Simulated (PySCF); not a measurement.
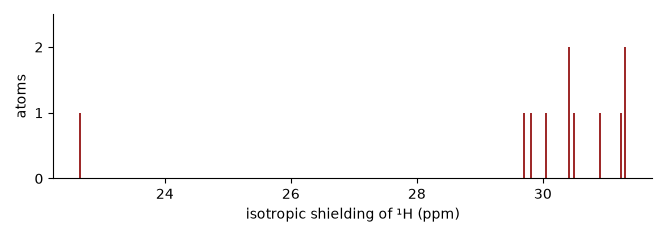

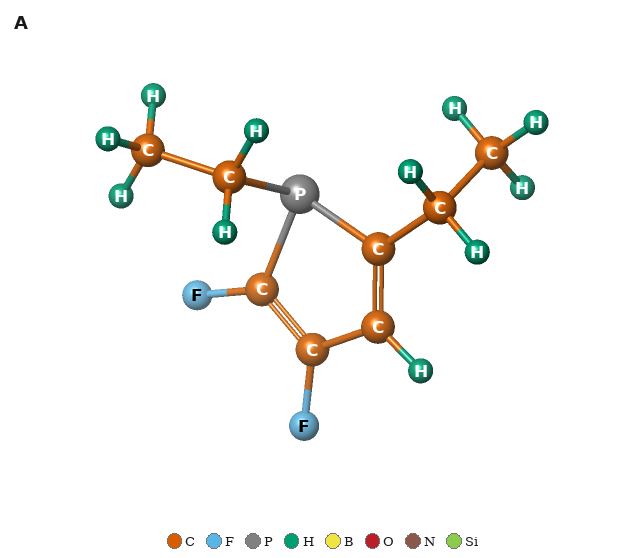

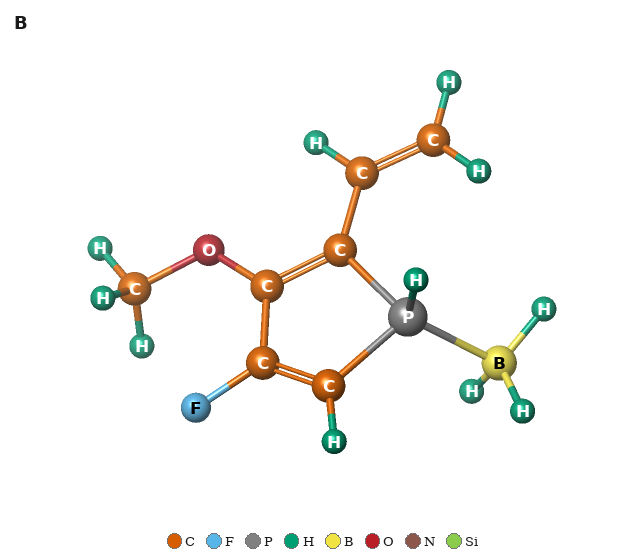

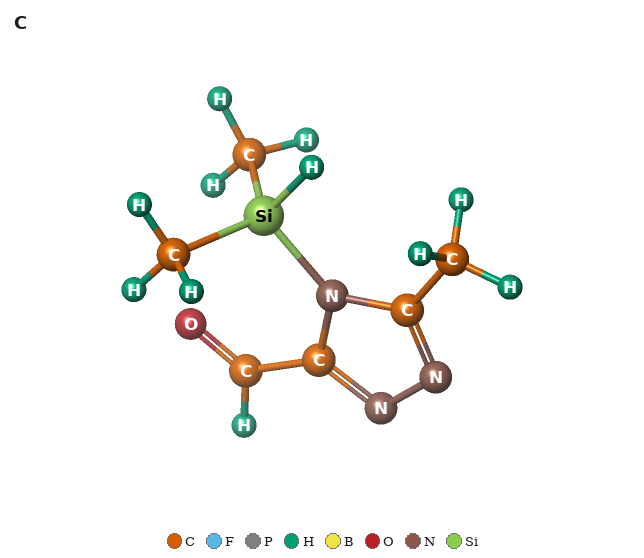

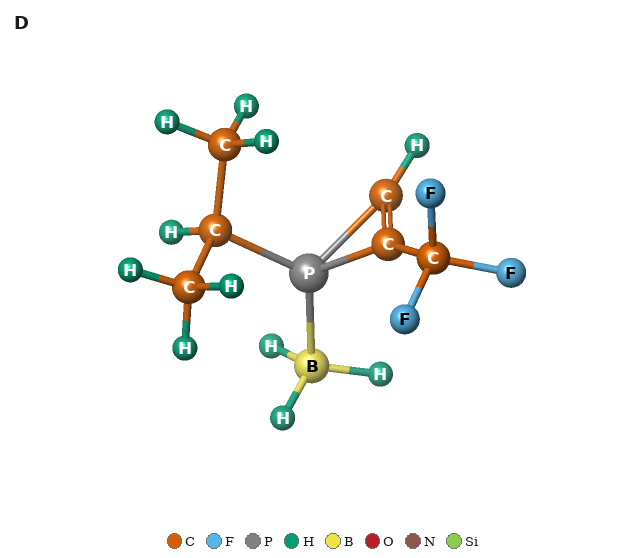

The sticks are computed shieldings of one of the molecules, for one fixed geometry (GFN2-xTB) with near-equal lines merged to their mean. Low shielding means a high chemical shift. Method: GIAO PBE0/pcSseg-1 NMR shielding, non-relativistic, gas phase (PySCF 2.14.0).

Match the spectrum to a structure.

Answer. D, `[BH3-][P@+]1(C(C)C)C=C1C(F)(F)F`. Its 11 H atoms give lines at 22.66, 29.70, 29.82, 30.05, 30.42 (2 atoms), 30.50, 30.91, 31.23, 31.30 (2 atoms) ppm.

The geometry is semi-empirical. Around B, P, Si such bond lengths and angles can be off by a tenth of an ångström or more and by several degrees, and values that hang on the shape move with them.

Cost: 4 timed runs behind this (PBE0/pcSseg-1 NMR shielding; inputs of 22 atoms) took 2.6 to 3.3 min of wall time each, on one thread (processor not recorded).
